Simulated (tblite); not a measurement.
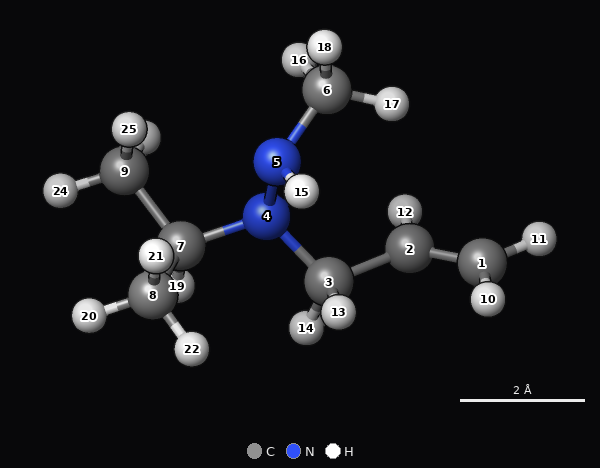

The input geometry (ball-and-stick view, seen on its broad side; atoms are numbered from 1 in the order of the input).

# Frequency calculation, with input and output: C$_{7}$H$_{16}$N$_{2}$

System: C$_{7}$H$_{16}$N$_{2}$, SMILES C=CCN(NC)C(C)C.
Method: GFN2-xTB harmonic vibrations, gas phase (tblite 0.8.0).

Input:
```
{"job": {"kind": "ir", "xc": "GFN2-xTB", "basis": "xTB"}, "charge": 0, "multiplicity": 1}
C      3.410098    -0.239993     0.256245
C      2.321556    -0.278043    -0.489989
C      1.036784    -0.930453    -0.080538
N     -0.100812    -0.051227    -0.308150
N     -0.220545     0.991398     0.637108
C      0.458777     2.203712     0.228642
C     -1.379030    -0.738212    -0.485649
C     -1.905377    -1.414298     0.785910
C     -2.396438     0.267698    -1.016422
H      3.438671    -0.677656     1.241712
H      4.320599     0.223894    -0.083124
H      2.305113     0.165121    -1.475952
H      1.106911    -1.256749     0.973451
H      0.893811    -1.820805    -0.701566
H      0.105899     0.696882     1.560994
H      0.088564     2.481264    -0.756623
H      1.551377     2.111574     0.180517
H      0.201190     2.989009     0.938933
H     -1.208835    -1.503800    -1.252085
H     -2.843589    -1.920803     0.575017
H     -2.079101    -0.667699     1.556915
H     -1.195644    -2.150558     1.158129
H     -2.029887     0.714309    -1.936217
H     -3.344726    -0.224413    -1.215313
H     -2.546299     1.053990    -0.282811
```

The first line tells a small driver script what to run in tblite; the rest is the geometry in Å.

Run on 1 CPU thread, shared host.

Launched with:
```bash
OMP_NUM_THREADS=1 python <driver script> task.json out
```

Output:
```
mode    cm-1     km/mol
  1      50.0      0.46
  2      73.1      0.52
  3      93.8      0.04
  4     114.5      1.37
  5     163.5      1.04
  6     194.5      0.24
  7     199.4      0.50
  8     225.4      0.56
  9     260.5      3.19
 10     292.4      0.39
 11     317.8      0.83
 12     339.0      3.70
 13     411.7      0.14
 14     437.5      2.27
 15     497.9      2.11
 16     573.4      3.84
 17     627.7      1.84
 18     792.1     56.57
 19     848.8     36.10
 20     891.5     11.83
 21     914.6      9.88
 22     924.5      3.85
 23     935.8      2.15
 24     962.7      3.05
 25     972.0      1.66
 26    1018.0     13.07
 27    1028.2     13.07
 28    1091.3      6.22
 29    1107.0      2.68
 30    1130.7     35.00
 31    1133.6     10.99
 32    1136.6      4.46
 33    1157.5      9.08
 34    1178.9     10.01
 35    1190.9      7.22
 36    1250.5      5.05
 37    1265.9      7.66
 38    1308.6     10.77
 39    1315.9     25.52
 40    1341.8      1.31
 41    1388.9      6.84
 42    1396.5      2.04
 43    1402.7      8.47
 44    1412.6      1.08
 45    1419.8      2.61
 46    1454.3      0.22
 47    1476.2      3.71
 48    1480.8      1.54
 49    1492.0      0.42
 50    1499.2      2.05
 51    1502.5      1.80
 52    1507.0      3.92
 53    1712.6     11.04
 54    2799.7     86.56
 55    2899.1     78.65
 56    2911.8     46.54
 57    2935.8     50.31
 58    3006.2     42.60
 59    3025.6     33.92
 60    3027.4     27.92
 61    3037.8      6.19
 62    3041.6     60.06
 63    3044.6     32.82
 64    3051.1     37.15
 65    3060.1     23.68
 66    3072.5     20.96
 67    3091.7     32.74
 68    3121.9     53.44
 69    3217.4     41.02
```

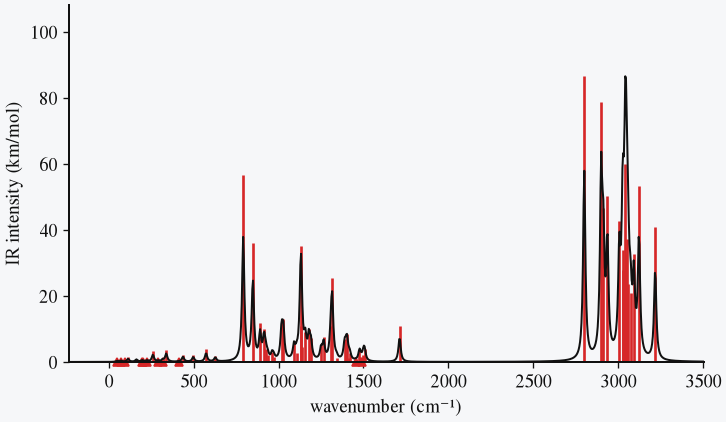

Harmonic infrared spectrum, unscaled: sticks (degenerate modes added up, dark ones marked on the axis) with a Lorentzian envelope of 16 cm⁻¹ full width, scaled to the tallest stick. 69 modes from 50 to 3217 cm⁻¹, none imaginary. The strongest line is at 2800 cm⁻¹ (87 km/mol).

Key numbers:

| quantity | value |
| --- | --- |
| outcome | converged |
| total energy | −787.2621 eV |
| zero-point energy | 139.0390 kcal/mol |
| wall time | 1.1 s |
| peak memory | 0.18 GiB |

Hardware used: one thread of Arm Neoverse V1. The machine was shared with other jobs.
